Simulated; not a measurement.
# Ag3O4: a trial structure relaxed

Where does this trial cell of Ag3O4 go when cell and atoms are let free?

Method: DFT PBE, scalar-relativistic, plane waves, PAW.

## Step 1: The starting structure

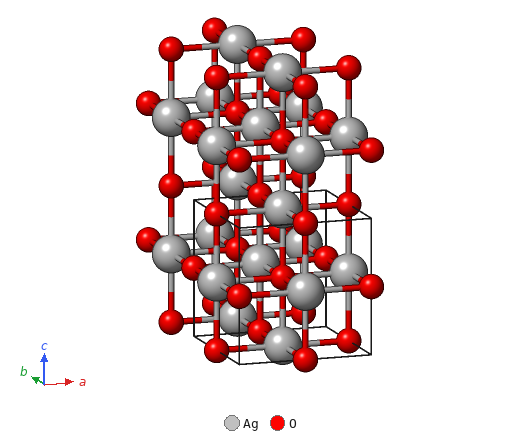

The starting structure, seen slightly off an axis (silver light grey, oxygen red). 1×2×2 cells are drawn. Atoms on the faces are drawn again on the opposite ones.

Structure file:

```cif
data_structure
_symmetry_space_group_name_H-M 'P 1'
_symmetry_Int_Tables_number 1
_cell_length_a 4.2890
_cell_length_b 4.2890
_cell_length_c 4.2890
_cell_angle_alpha 90.000
_cell_angle_beta 90.000
_cell_angle_gamma 90.000
_cell_volume 78.90
loop_
_atom_site_label
_atom_site_type_symbol
_atom_site_fract_x
_atom_site_fract_y
_atom_site_fract_z
_atom_site_occupancy
Ag1 Ag 0.50000 0.50000 0.00000 1
Ag2 Ag 0.00000 0.50000 0.50000 1
Ag3 Ag 0.50000 0.00000 0.50000 1
O1 O 0.50000 0.50000 0.50000 1
O2 O 0.50000 0.00000 0.00000 1
O3 O 0.00000 0.50000 0.00000 1
O4 O 0.00000 0.00000 0.50000 1
```

The cell is invented: species swapped into a database cell of W3N4 (Pm-3m, No. 221), with Ag on the W sites and O on the N sites. The dimensions are guesses.

## Step 2: The guess as it stands, on a coarse mesh

The input, input.yaml:

```yaml
crystal:
  lattice:
    - [4.28902957, 0.0, 0.0]
    - [0.0, 4.28902957, 0.0]
    - [0.0, 0.0, 4.28902957]
  atoms:
    - { symbol: Ag, position: [0.5, 0.5, 0.0] }
    - { symbol: Ag, position: [0.0, 0.5, 0.5] }
    - { symbol: Ag, position: [0.5, 0.0, 0.5] }
    - { symbol: O, position: [0.5, 0.5, 0.5] }
    - { symbol: O, position: [0.5, 0.0, 0.0] }
    - { symbol: O, position: [0.0, 0.5, 0.0] }
    - { symbol: O, position: [0.0, 0.0, 0.5] }
basis:
  ecutwfc: 420
kpoints:
  mp_grid: { grid: [4, 4, 4] }
hamiltonian:
  xc: pbe
scf:
  occupations: { method: gaussian, width: 0.1 }
  lower_state_search: "off"
output:
  forces: true
  stress: true
  eigenvalues: true
```

Run with:

```console
$ dft run input.yaml --threads 1 --pin off --max-ram 2048MiB --backend cpu --events-out ev --progress --plain --runs-dir out
```

Log (excerpt; [...] marks lines left out):

```text
[...]
SCF converged after 7 iterations
Free energy (F): -25028.736613 eV
[...]
E sigma→0 (E₀):  -25028.723504 eV
Entropy (-TS):   -0.026217 eV (-3.745 meV/atom)
Fermi energy:    13.094698 eV
[...]
--- Forces (eV/Å), atoms counted from 1 ---
  atom   1  Ag    -0.00000000    -0.00000000     0.00000000
  atom   2  Ag     0.00000000     0.00000000     0.00000000
  atom   3  Ag    -0.00000000    -0.00000000     0.00000000
  atom   4  O      0.00000000    -0.00000000    -0.00000000
  atom   5  O     -0.00000000    -0.00000000    -0.00000000
  atom   6  O      0.00000000    -0.00000000     0.00000000
  atom   7  O      0.00000000     0.00000000    -0.00000000
[...]
--- Stress (GPa, compression-positive) ---
       22.679932       0.000000       0.000000
       -0.000000      22.679932       0.000000
        0.000000       0.000000      22.679932
  P = ⅓ Tr σ = 22.6799 GPa (226.799 kbar)
--- Band table (eV; the first three rows and the last of 10) ---
[...]
```

Run time: 1.8 s. Hardware: 1 thread of Arm Neoverse V2, shared host; peak memory 0.32 GiB.

The probe gives pressure 22.7 GPa, largest force 0.00 eV/Å, gap on this mesh none (metal). A cheap, loose relaxation comes first.

## Step 3: Spin check on a coarse mesh

input.yaml, as its differences from that of step 2:

```diff
@@ -6,5 +6,5 @@
   atoms:
-    - { symbol: Ag, position: [0.5, 0.5, 0.0] }
-    - { symbol: Ag, position: [0.0, 0.5, 0.5] }
-    - { symbol: Ag, position: [0.5, 0.0, 0.5] }
+    - { symbol: Ag, position: [0.5, 0.5, 0.0], spin: 1.0 }
+    - { symbol: Ag, position: [0.0, 0.5, 0.5], spin: 1.0 }
+    - { symbol: Ag, position: [0.5, 0.0, 0.5], spin: 1.0 }
     - { symbol: O, position: [0.5, 0.5, 0.5] }
@@ -26 +26,4 @@
   eigenvalues: true
+  populations: true
+magnetization:
+  spin_polarized: true
```

Run with:

```console
$ dft run input.yaml --threads 1 --pin off --max-ram 2048MiB --backend cpu --events-out ev --progress --plain --runs-dir out
```

Log (excerpt; [...] marks lines left out):

```text
[...]
SCF converged after 19 iterations
Magnetization: -0.0000 μB (40.5000 up, 40.5000 down)
Absolute magnetization: 0.0000 μB (∫|ρ↑−ρ↓|, with the PAW one-centre terms)
Spin contamination: 0.0000 ħ² per cell (⟨S²⟩ above its minimum at these occupations)
[...]
Free energy (F): -25028.736613 eV
[...]
E sigma→0 (E₀):  -25028.723504 eV
Entropy (-TS):   -0.026217 eV (-3.745 meV/atom)
Fermi energy:    13.094661 eV
[...]
        0.000000       0.000000      22.680350
  P = ⅓ Tr σ = 22.6804 GPa (226.804 kbar)
--- Band table (eV; the first three rows and the last of 20) ---
[...]
--- Löwdin populations: 7 sites ---
  site symbol       q [e]    m [muB]
     0     Ag     17.8195    -0.0000
     1     Ag     17.8195    -0.0000
     2     Ag     17.8195    -0.0000
     3      O      6.8728     0.0000
     4      O      6.7716    -0.0000
     5      O      6.7716    -0.0000
     6      O      6.7716    -0.0000
  spilling = 0.004372 (of n_electrons = 81.000000)
```

Run time: 7.6 s. Hardware: 1 thread of Arm Neoverse V2, shared host; peak memory 0.35 GiB.

Per atom:

| atom | Löwdin electrons |
| --- | --- |
| Ag1 | 17.82 |
| Ag2 | 17.82 |
| Ag3 | 17.82 |
| O4 | 6.87 |
| O5 | 6.77 |
| O6 | 6.77 |
| O7 | 6.77 |

The Löwdin counts miss 0.35 of the 81 electrons, which the atomic orbitals do not span, so they are no charges.

The same cell is solved with trial moments on Ag. The largest site moment that stays is 0.00 μB and the cell's total 0.00 μB. The workflow keeps spin only above 0.25 μB on a site, so the next run goes without spin.

[end of part 1 of 3]
